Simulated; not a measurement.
# Atomic calculation for Ce²⁺

The Ce²⁺ ion in the configuration [Kr] 4d10 4f2 5s2 5p5 5f1. Computed at this level: scalar-relativistic Kohn-Sham, PBE, spin-unpolarised, spherical densities, finite nucleus (the in-house radial solver).

Input:
```
Z 58
configuration [Kr] 4d10 4f2 5s2 5p5 5f1 6s0 5d0
relativity scalar-relativistic
functional pbe,pbe
spin unpolarised
nucleus finite rms 4.8771 fm
c 137.035999084
```

Energies in input and log are in hartree, lengths in bohr (the nuclear radius in fm).

The run was one of a batch that the task file lists, launched with:
```bash
python <driver script> task.json out
```

The program's output:
```
1s      1   2.0000       -1480.30798677
2s      1   2.0000        -237.44674982
2p      1   6.0000        -212.72739253
3s      1   2.0000         -51.48163139
3p      1   6.0000         -43.61805351
3d      1  10.0000         -32.44808232
4s      1   2.0000         -10.80238324
4p      1   6.0000          -8.24253351
4d      1  10.0000          -4.56017328
4f      1   2.0000          -0.73660003
5s      1   2.0000          -2.08924472
5p      1   5.0000          -1.45326757
5f      1   1.0000          -0.22790401
6s      1   0.0000          -0.59143441
5d      1   0.0000          -0.66636977
Etot -8858.316649934566
Ekin 9388.092889354384
Encl -21428.946564530645
Eh 3391.435411333534
Exc -208.89838609184008
err 4.539728373155377e-09
it 16
```

Orbitals:

| orbital | occupation | energy (eV) | ⟨r⟩ (bohr) | outer maximum (bohr) |
| --- | --- | --- | --- | --- |
| 1s | 2 | −40281.2 | 0.02457 | 0.0157 |
| 2s | 2 | −6461.3 | 0.1052 | 0.0891 |
| 2p | 6 | −5788.6 | 0.09236 | 0.0717 |
| 3s | 2 | −1400.9 | 0.2786 | 0.255 |
| 3p | 6 | −1186.9 | 0.2766 | 0.249 |
| 3d | 10 | −882.957 | 0.2535 | 0.205 |
| 4s | 2 | −293.948 | 0.6387 | 0.594 |
| 4p | 6 | −224.291 | 0.6769 | 0.620 |
| 4d | 10 | −124.089 | 0.7492 | 0.654 |
| 5s | 2 | −56.851 | 1.522 | 1.38 |
| 5p | 5 | −39.545 | 1.745 | 1.55 |
| 4f | 2 | −20.044 | 1.139 | 0.724 |
| 5d | 0 | −18.133 | 2.446 | 2.05 |
| 6s | 0 | −16.094 | 3.598 | 3.28 |
| 5f | 1 | −6.202 | 5.818 | 5.35 |

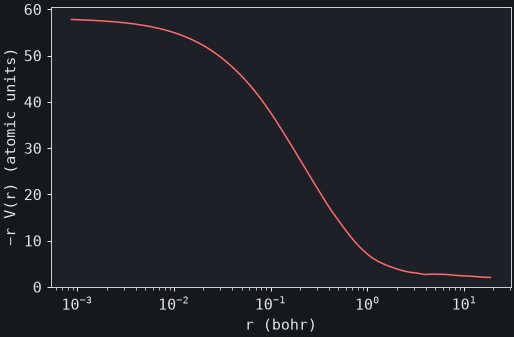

The screened charge −r V(r) of the Kohn-Sham potential. Close to the nucleus it reaches 57.8, near the nuclear charge 58; inside the finite nucleus, left of the plot, it would fall to zero. It falls through 30, midway between the nuclear and the ionic charge, at r = 0.17 bohr, and stands at 2.04 at the end of the plot (r = 19 bohr); the net charge is +2. The exact potential would level off one unit above the net charge.

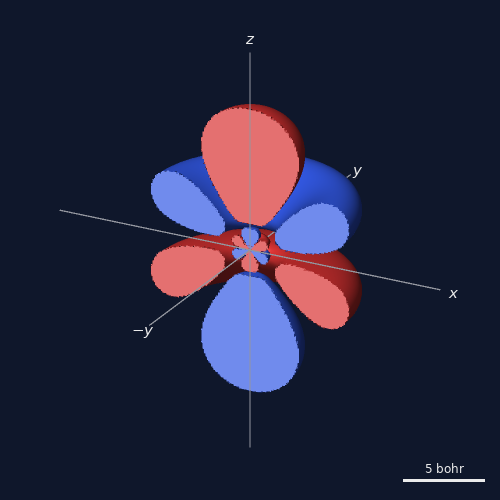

The 5f(z³) orbital. The surface of constant |ψ| that holds about 80 % of the electron is drawn, red where ψ is positive and blue where it is negative, with the half in front of the xz plane cut away and the cut face painted. The radial function comes from the spherical calculation and is multiplied by a real spherical harmonic; the overall sign is chosen so that the largest lobe of P(r) is positive; at the scalar-relativistic level it is the large component. It has the nodal plane xy and two cones about z and 1 radial node, at r = 1.62 bohr. The outermost maximum of P² lies at 5.35 bohr, ⟨r⟩ = 5.82 bohr, 90 % of the charge lies within 8.46 bohr, and the eigenvalue is −6.20 eV, with 1 electron in the shell.

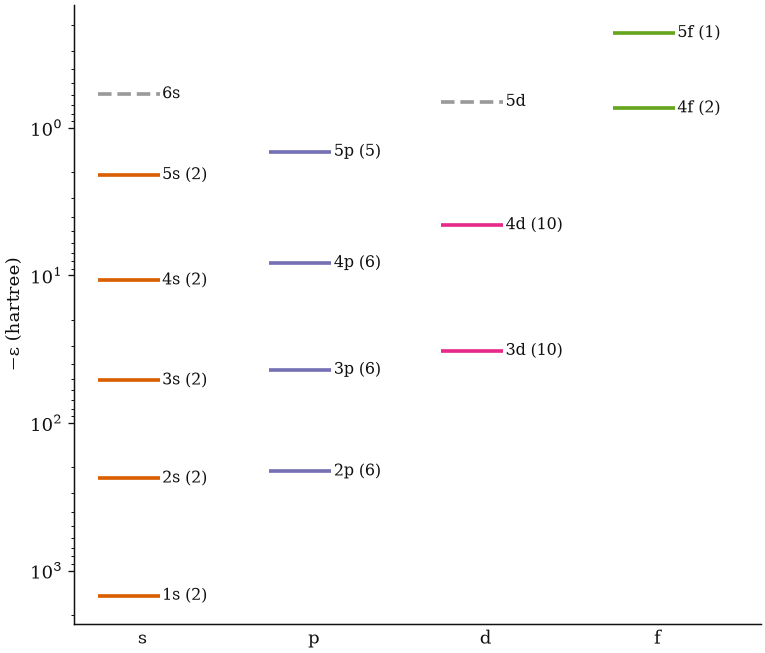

The occupied levels and a few empty ones, on a logarithmic scale of binding energy, are drawn by angular momentum (occupations in brackets, empty levels dashed). The highest occupied level is 5f at −0.228 hartree. The highest 4 occupied levels, from the top down, are 5f (−0.228 hartree), 4f (−0.737 hartree), 5p (−1.45 hartree), 5s (−2.09 hartree). The lowest empty level drawn is 5d at −0.666 hartree, below the highest occupied one, so this filling isn't the aufbau one. The order isn't aufbau: the empty 5d and 6s levels lie under the highest occupied one.

Summary:

- outcome: converged
- total energy: −8858.3166 hartree
- kinetic energy: 9388.0929 hartree
- electron–nucleus energy: −21428.9466 hartree
- Hartree energy: 3391.4354 hartree
- exchange–correlation energy: −208.898386 hartree
- radius at density 0.001 e/bohr³: 3.99 bohr
- SCF iterations: 16
- hardware: 1 thread of Arm Neoverse N1, 45 GiB of memory available, shared host

The run behind this took 0.2 s of wall time on one thread of Arm Neoverse N1. The machine was shared, so the time is rough.
